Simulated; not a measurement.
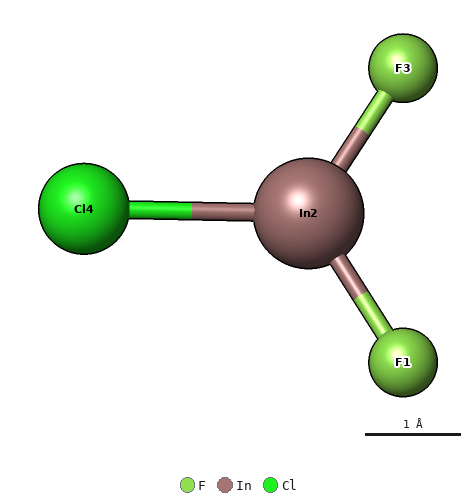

Fig. 1: The starting structure (ball-and-stick view, seen at a tilt; atoms are numbered from 1 in the order of the input). Sticks mark near contacts.

InClF$_{2}$ (charge +1): geometry relaxation

InClF$_{2}$, charge +1, multiplicity 2, computed with HF/3-21G, UHF.

The geometry was optimised with HF/3-21G. Figures and captions count atoms from 1; the log counts them from 0 in places.

## The program's output
```
The last accepted step is kept in runs//last_step.txt (removed where the run ends without a failure and the disk answers)
Functional definition: HF
  name "HF"
  exchange = exact_x
  correlation = 0
796 factors; integrals over basis functions are off by at most 9.3e-5 eV
mean field evaluation 1: about -173326.7721 eV, gradient 4.8e1 eV
mean field evaluation 2: about -173326.7877 eV, gradient 4.8e1 eV
mean field evaluation 4: about -173334.1234 eV, gradient 1.8e0 eV
mean field evaluation 8: about -173334.1705 eV, gradient 6.5e-4 eV
mean field evaluation 16: about -173334.1166 eV, gradient 1.2e0 eV
mean field evaluation 32: about -173333.5315 eV, gradient 2.6e0 eV
mean field evaluation 64: about -173332.0572 eV, gradient 1.2e0 eV
mean field evaluation 96: about -173331.0289 eV, gradient 1.5e1 eV
mean field evaluation 128: about -173334.1072 eV, gradient 1.8e0 eV
mean field -173334.17042714 eV, -6369.9132730768 hartree, gradient 6.3e-6 eV, S^2 0.751687; 3 other end points of the search recorded, 0 dependent functions left out
the calculation of the forces begins
reference -173334.17042714 eV, -6369.9132730768 hartree; 42, 41 occupied and 22, 23 virtual orbitals, 796 factors
relax step   1: F+E_penalty+E_count = -173334.17042714 eV  Δ(F+E_penalty+E_count) = +0.000e0 eV  max|allowed force component| = 2.889e0 eV/Å  Δτ_max = 0.0000 Å  (215 SCF iters, accepted)
these checks for a lower state are left out or cut short: starts, cluster_reference, orbital_swaps, neighbouring_geometries, increment
796 factors; integrals over basis functions are off by at most 1.1e-4 eV
mean field -173334.80234260 eV, -6369.9364955416 hartree, gradient 5.1e-6 eV, S^2 0.751993; 0 other end points of the search recorded, 0 dependent functions left out
the calculation of the forces begins
reference -173334.80234260 eV, -6369.9364955416 hartree; 42, 41 occupied and 22, 23 virtual orbitals, 796 factors
relax step   2: F+E_penalty+E_count = -173334.80234260 eV  Δ(F+E_penalty+E_count) = -6.319e-1 eV  max|allowed force component| = 9.788e-1 eV/Å  Δτ_max = 0.1832 Å  (47 SCF iters, accepted)
these checks for a lower state are left out or cut short: starts, cluster_reference, orbital_swaps, neighbouring_geometries, increment
796 factors; integrals over basis functions are off by at most 1.1e-4 eV
mean field -173334.86685722 eV, -6369.9388664104 hartree, gradient 3.9e-6 eV, S^2 0.751804; 0 other end points of the search recorded, 0 dependent functions left out
the calculation of the forces begins
reference -173334.86685722 eV, -6369.9388664104 hartree; 42, 41 occupied and 22, 23 virtual orbitals, 796 factors
relax step   3: F+E_penalty+E_count = -173334.86685722 eV  Δ(F+E_penalty+E_count) = -6.451e-2 eV  max|allowed force component| = 1.352e0 eV/Å  Δτ_max = 0.0973 Å  (45 SCF iters, accepted)
these checks for a lower state are left out or cut short: starts, cluster_reference, orbital_swaps, neighbouring_geometries, increment
796 factors; integrals over basis functions are off by at most 1.1e-4 eV
mean field evaluation 160: about -173335.0271 eV, gradient 3.2e-2 eV
mean field -173335.02712905 eV, -6369.9447562912 hartree, gradient 3.7e-6 eV, S^2 0.751703; 0 other end points of the search recorded, 0 dependent functions left out
the calculation of the forces begins
reference -173335.02712905 eV, -6369.9447562912 hartree; 42, 41 occupied and 22, 23 virtual orbitals, 796 factors
relax step   4: F+E_penalty+E_count = -173335.02712905 eV  Δ(F+E_penalty+E_count) = -1.603e-1 eV  max|allowed force component| = 2.423e-1 eV/Å  Δτ_max = 0.1288 Å  (47 SCF iters, accepted)
these checks for a lower state are left out or cut short: starts, cluster_reference, orbital_swaps, neighbouring_geometries, increment
796 factors; integrals over basis functions are off by at most 1.1e-4 eV
mean field -173335.04927801 eV, -6369.9455702507 hartree, gradient 3.3e-6 eV, S^2 0.751581; 0 other end points of the search recorded, 0 dependent functions left out
the calculation of the forces begins
reference -173335.04927801 eV, -6369.9455702507 hartree; 42, 41 occupied and 22, 23 virtual orbitals, 796 factors
relax step   5: F+E_penalty+E_count = -173335.04927801 eV  Δ(F+E_penalty+E_count) = -2.215e-2 eV  max|allowed force component| = 7.573e-2 eV/Å  Δτ_max = 0.1251 Å  (46 SCF iters, accepted)
these checks for a lower state are left out or cut short: starts, cluster_reference, orbital_swaps, neighbouring_geometries, increment
796 factors; integrals over basis functions are off by at most 1.1e-4 eV
mean field -173335.05255870 eV, -6369.9456908139 hartree, gradient 4.7e-6 eV, S^2 0.751593; 0 other end points of the search recorded, 0 dependent functions left out
the calculation of the forces begins
reference -173335.05255870 eV, -6369.9456908139 hartree; 42, 41 occupied and 22, 23 virtual orbitals, 796 factors
relax step   6: F+E_penalty+E_count = -173335.05255870 eV  Δ(F+E_penalty+E_count) = -3.281e-3 eV  max|allowed force component| = 2.300e-3 eV/Å  Δτ_max = 0.0256 Å  (40 SCF iters, accepted)
796 factors; integrals over basis functions are off by at most 1.1e-4 eV
mean field evaluation 192: about -173335.0380 eV, gradient 3.2e-2 eV
mean field evaluation 224: about -173334.9684 eV, gradient 6.4e-2 eV
mean field evaluation 256: about -173334.3003 eV, gradient 5.1e-1 eV
mean field evaluation 288: about -173328.1742 eV, gradient 3.1e-1 eV
```

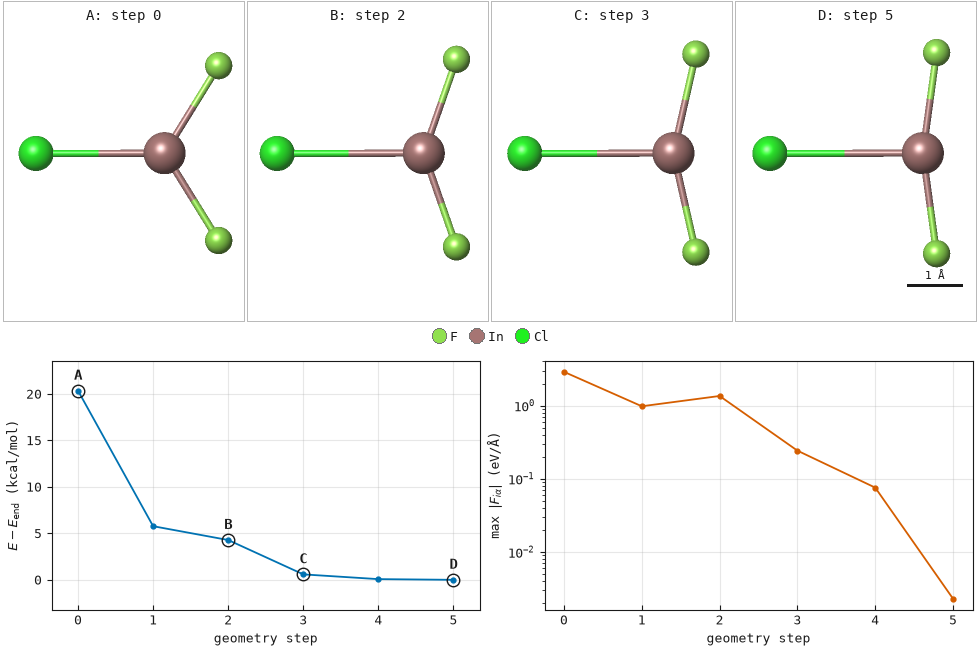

Fig. 2: Frames of the relaxation (ball-and-stick view, seen on its broad side) above the curves, on which the letters mark them (the first geometry is step 0 here and step 1 in the log).

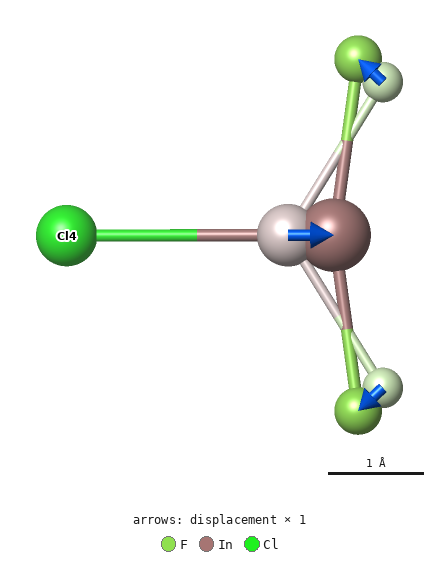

Fig. 3: Start (faint) and end (solid) with the displacements as blue arrows, at true length (ball-and-stick view, seen on its broad side). The two geometries are laid on each other by the best rigid fit. After 5 geometry steps the energy has fallen by 20.3 kcal/mol. The largest force component goes from 2.9 to 0.0023 eV/Å. In2 moves most after the best rigid fit: 0.48 Å. Largest moves by element: In 0.48 Å, F 0.35 Å, Cl 0.03 Å. Distances before and after: In2–Cl4 2.370 → 2.821 Å, F1–In2 1.895 → 1.869 Å. Among the angles that change: F1–In2–F3 116.4° → 164.4°, F1–In2–Cl4 121.8° → 97.8°. (Atoms are counted from 1 in the order of the input.)

```
mean field -173335.05255870 eV, -6369.9456908139 hartree, gradient 4.7e-6 eV, S^2 0.751593; 9 other end points of the search recorded, 0 dependent functions left out
the calculation of the forces begins
reference -173335.05255870 eV, -6369.9456908139 hartree; 42, 41 occupied and 22, 23 virtual orbitals, 796 factors
Total energy: -173335.05255870 eV, -6369.9456908139 hartree
Atom 0 at     0.407532     0.908191     1.759798 Å, force    -0.002247     0.001854    -0.001930 eV/Å
Atom 1 at     0.384244    -0.301370     0.334901 Å, force     0.002300    -0.001778     0.002111 eV/Å
Atom 2 at     0.685687    -1.761944    -0.791937 Å, force    -0.002221     0.001600    -0.002172 eV/Å
Atom 3 at    -1.421963     1.094823    -1.322963 Å, force     0.002169    -0.001677     0.001991 eV/Å
Dipole moment:    -0.062394     0.048231    -0.057270 e Å
```

## Trajectory as extended XYZ (Å, eV, eV/Å), 6 frames, from step=1 to step=6
```
4
Properties=species:S:1:pos:R:3:forces:R:3 step=1 energy=-173334.17043
F     0.5917    0.6057    1.7458   -0.4840   0.2107  -0.6312
In    0.0738   -0.0614    0.0500    2.8886  -2.2329   2.6513
F     0.8336   -1.7162   -0.4732   -0.5211   0.5662  -0.2914
Cl   -1.4436    1.1115   -1.3428   -1.8835   1.4559  -1.7288
4
Properties=species:S:1:pos:R:3:forces:R:3 step=2 energy=-173334.80234
F     0.5574    0.7080    1.8009   -0.3628   0.0204  -0.6303
In    0.1911   -0.1521    0.1576    0.9788  -0.7566   0.8984
F     0.8165   -1.7787   -0.5755   -0.4217   0.5860  -0.0897
Cl   -1.5095    1.1625   -1.4033   -0.1944   0.1502  -0.1784
4
Properties=species:S:1:pos:R:3:forces:R:3 step=3 energy=-173334.86686
F     0.5101    0.7460    1.7591    0.0492   1.0802   1.3237
In    0.2534   -0.2002    0.2148   -0.2134   0.1649  -0.1958
F     0.7695   -1.7438   -0.6202    0.3026  -1.3521  -1.0008
Cl   -1.4774    1.1377   -1.3739   -0.1384   0.1070  -0.1270
4
Properties=species:S:1:pos:R:3:forces:R:3 step=4 energy=-173335.02713
F     0.4483    0.8578    1.7756   -0.0736   0.0907  -0.0288
In    0.3204   -0.2520    0.2763    0.2423  -0.1873   0.2224
F     0.7222   -1.7713   -0.7369   -0.0659   0.0171  -0.0992
Cl   -1.4353    1.1052   -1.3352   -0.1028   0.0795  -0.0944
4
Properties=species:S:1:pos:R:3:forces:R:3 step=5 energy=-173335.04928
F     0.4073    0.9112    1.7628    0.0021  -0.0377  -0.0392
In    0.4005   -0.3139    0.3498   -0.0718   0.0555  -0.0659
F     0.6861   -1.7651   -0.7948   -0.0060   0.0407   0.0356
Cl   -1.4384    1.1075   -1.3380    0.0757  -0.0585   0.0695
4
Properties=species:S:1:pos:R:3:forces:R:3 step=6 energy=-173335.05256
F     0.4075    0.9082    1.7598   -0.0022   0.0019  -0.0019
In    0.3842   -0.3014    0.3349    0.0023  -0.0018   0.0021
F     0.6857   -1.7619   -0.7919   -0.0022   0.0016  -0.0022
Cl   -1.4220    1.0948   -1.3230    0.0022  -0.0017   0.0020
```

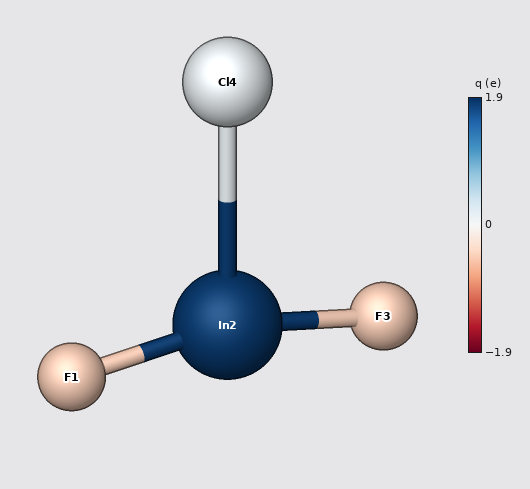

Fig. 4: Mulliken charges, as the colour of each atom (ball-and-stick view, seen at a tilt; atoms are numbered from 1 in the order of the input). By element: F −0.46, In +1.81 and Cl +0.11 e.

The run was set up as follows.

## The input
```yaml
crystal:
  periodic: [false, false, false]
  atoms:
    - {symbol: F, position_ang: [0.591700, 0.605745, 1.745812]}
    - {symbol: In, position_ang: [0.073800, -0.061395, 0.049951]}
    - {symbol: F, position_ang: [0.833582, -1.716184, -0.473157]}
    - {symbol: Cl, position_ang: [-1.443582, 1.111534, -1.342806]}
basis:
  gaussian:
    orbitals: 3-21G.json
total_charge: 1
magnetization:
  spin_polarized: true
  initial_magnetization: 1
hamiltonian:
  xc: hf
relax: {}
```

Command:
```bash
dft run run.yaml --threads 1 --pin off --max-ram 3480MiB --events-out events.jsonl --progress --plain --runs-dir runs
```

## Results in brief

| quantity | value |
| --- | --- |
| outcome | converged |
| total energy | −6369.945691 hartree |
| basis functions | 64 |
| largest force | 0.004 eV/Å |
| ⟨S²⟩ | 0.752 |
| SCF solution under orbital rotations | stable |
| hardware | 1 thread of Arm Neoverse V2, 24 GiB of memory available, shared host |
| wall time | 38 s |
| peak memory | 0.23 GiB |
